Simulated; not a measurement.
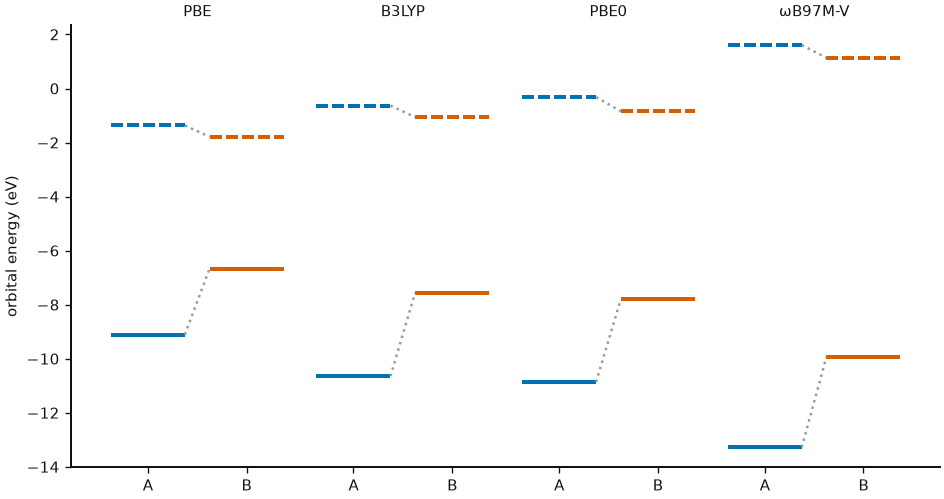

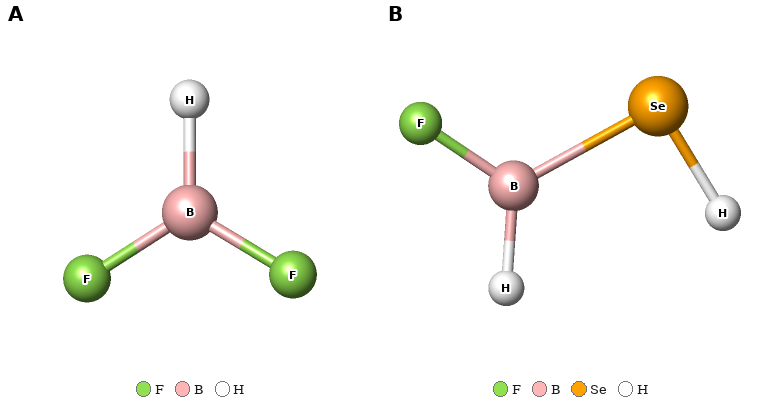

One change: A, BHF₂ (SMILES FBF), becomes B, BH₂SeF (SMILES FB[SeH]). F on B is replaced by SeH. HOMO (solid) and LUMO (dashed) computed in def2-TZVPP at PBE0-D4/def2-TZVP geometries, both minima by their frequencies, gas phase. Empty levels above zero depend strongly on the basis.

### What does the change do to HOMO and LUMO?

PBE: the HOMO rises by 2.43 eV, the LUMO falls by 0.42 eV, and the separation goes from 7.74 to 4.89 eV. B3LYP: the HOMO rises by 3.09 eV, the LUMO falls by 0.43 eV, and the separation goes from 10.01 to 6.49 eV. PBE0: the HOMO rises by 3.06 eV, the LUMO falls by 0.53 eV, and the separation goes from 10.54 to 6.95 eV. ωB97M-V: the HOMO rises by 3.35 eV, the LUMO falls by 0.47 eV, and the separation goes from 14.88 to 11.07 eV.

### Do the functionals agree on the effect?

They agree on the direction for both levels; the HOMO shift lies between 2.43 and 3.35 eV and the LUMO shift between −0.53 and −0.42 eV, while the separations themselves differ by up to 7.1 eV between functionals.
